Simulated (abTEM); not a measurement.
# How GaP diffracts electrons along [001]

GaP, cubic, space group F4̄3m (No. 216), a = 5.541 Å. A parallel beam of 300 keV electrons enters along [001]; the intensities behind ever thicker crystals come from a multislice simulation (abTEM) with the atoms at rest. Each diffracted beam stands for itself alone; its equivalents by symmetry are as strong.

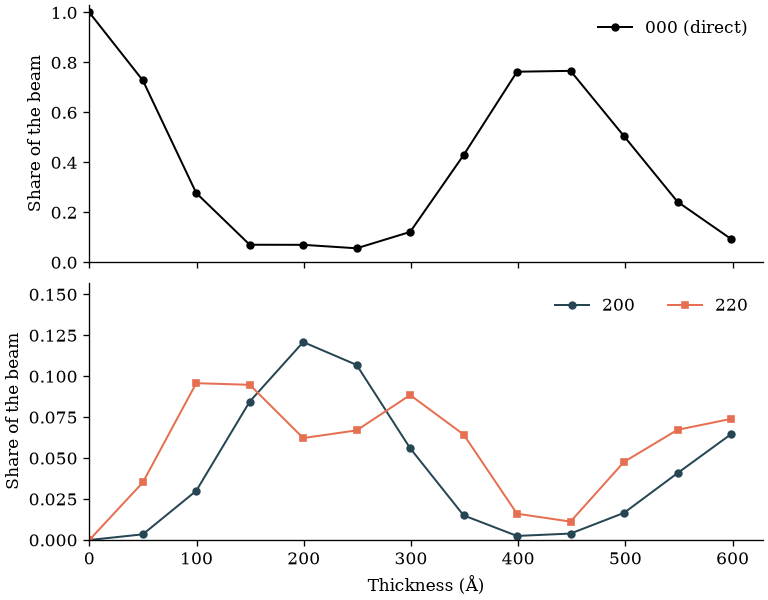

The direct beam falls to 6 % near 249 Å and is back at 77 % near 449 Å. This swing comes from repeated scattering: what leaves the direct beam returns to it further down. The strongest diffracted beam, 200, reaches 12.1 % at 200 Å. The potential includes the change by bonding. With free atoms instead, the largest difference among the thicknesses shown is on 000 at 598 Å: 7.6 instead of 9.4 %.

Run time: 10 s on 1 thread of Arm Neoverse V2, shared host (abTEM, diffraction pattern, GaP).
